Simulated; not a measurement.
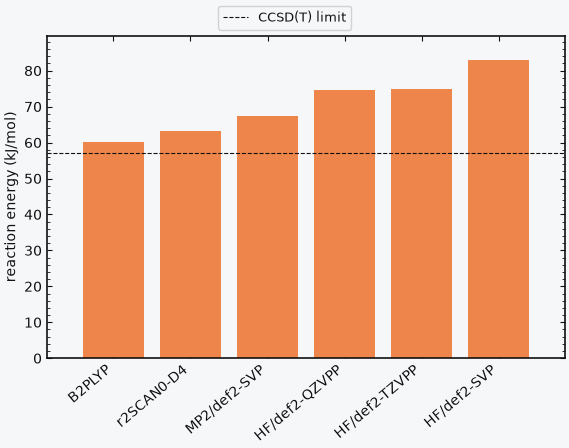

Electronic reaction energy of C₂H₅F₃Si (CC[Si](F)(F)F) + SnH₄Se ([SeH][SnH3]) → SiHSeF₃ (F[Si](F)(F)[SeH]) + C₂H₈Sn (C[CH2][SnH3]) (SMILES in brackets) at several levels (functionals in def2-TZVPP unless a basis is named), isolated molecules at PBE0-D4 triple-zeta geometries, minima by their frequencies, no zero-point or thermal terms. The line is frozen-core CCSD(T) at the basis limit (MP2 extrapolated from triple and quadruple zeta, plus CCSD(T) less MP2 in a smaller set). B2PLYP holds a correlation term that converges slowly with the basis, so part of the distance to the limit is basis error. No dispersion term is added to B2PLYP. The distance of MP2/def2-SVP and HF/def2-SVP to the limit includes basis error. Core potentials past Kr.

Q: Which level comes closest to the line (CCSD(T) limit), and which misses most?

A: Closest B2PLYP (60.2 kJ/mol), against 57.1 kJ/mol; farthest HF/def2-SVP (83.0 kJ/mol).

Q: Give the values.

A:
| level | kJ/mol | less CCSD(T) limit |
| --- | --- | --- |
| B2PLYP | 60.2 | 3.0 |
| r2SCAN0-D4 | 63.3 | 6.2 |
| MP2/def2-SVP | 67.4 | 10.3 |
| HF/def2-QZVPP | 74.8 | 17.6 |
| HF/def2-TZVPP | 75.0 | 17.9 |
| HF/def2-SVP | 83.0 | 25.9 |
| CCSD(T) limit | 57.1 | 0.0 |

Note: no scalar relativity up to krypton; outer-core shells are correlated without core-valence functions, which makes the correlated values less sure; spin-orbit coupling is left out, and with Sn it can shift these values.
